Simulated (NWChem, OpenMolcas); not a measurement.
## Exact exchange and the HOMO–LUMO gap of CH2BCl2F

CH2BCl2F has 7 atoms, charge 0, and is taken as a singlet. As SMILES, `FB(Cl)CCl`. Geometry: relaxed at PBE0-D4/def2-TZVP. This is one conformer, not always the lowest.

The HOMO–LUMO gap y, in eV, basis 6-31G(d); a is the functional's share of exact exchange. Programs: NWChem 7.3.0, OpenMolcas 26.06.

| functional | program | a | y (eV) |
| --- | --- | --- | --- |
| r2SCAN | OpenMolcas | 0 | 5.61 |
| BLYP | OpenMolcas | 0 | 5.04 |
| B3LYP | NWChem | 0.2 | 6.97 |
| PBE0 | OpenMolcas | 0.25 | ? |
| BHLYP | OpenMolcas | 0.5 | 9.91 |

Question: Fit y = c + s·a to the known rows and predict PBE0.

Answer: 
1. Means of the 4 rows: a = 0.1750, y = 6.883.
2. Σ(Δa)² = 0.1675, Σ(Δa·Δy) = 1.5312, so the slope is 1.5312/0.1675 = 9.1415.
3. Intercept: 6.883 − (9.1415) × 0.1750 = 5.283. The largest residual of the fit is 0.33.
4. PBE0: 5.283 + (9.1415) × 0.25 = 7.57 eV.

The run gave 7.44 eV, so the prediction is off by +0.13 eV, within the largest residual. Exact exchange lowers occupied levels and raises empty ones. The rows mix families of semi-local functionals, which the line can't see.

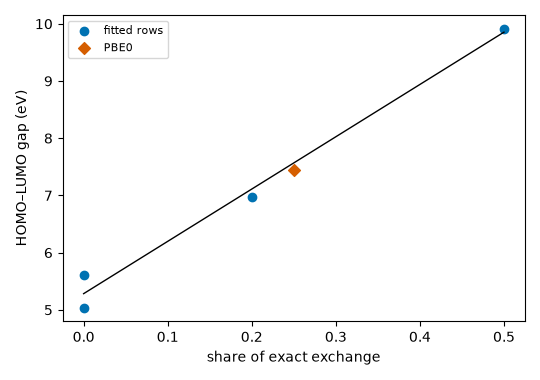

The fitted line, with the withheld row.

Wall-clock times with 7 atoms in the input: NWChem, 33 s on one thread of Intel Xeon Platinum 8488C (Sapphire Rapids). The times give a sense of scale. The hosts were shared with other jobs, which can slow a run.
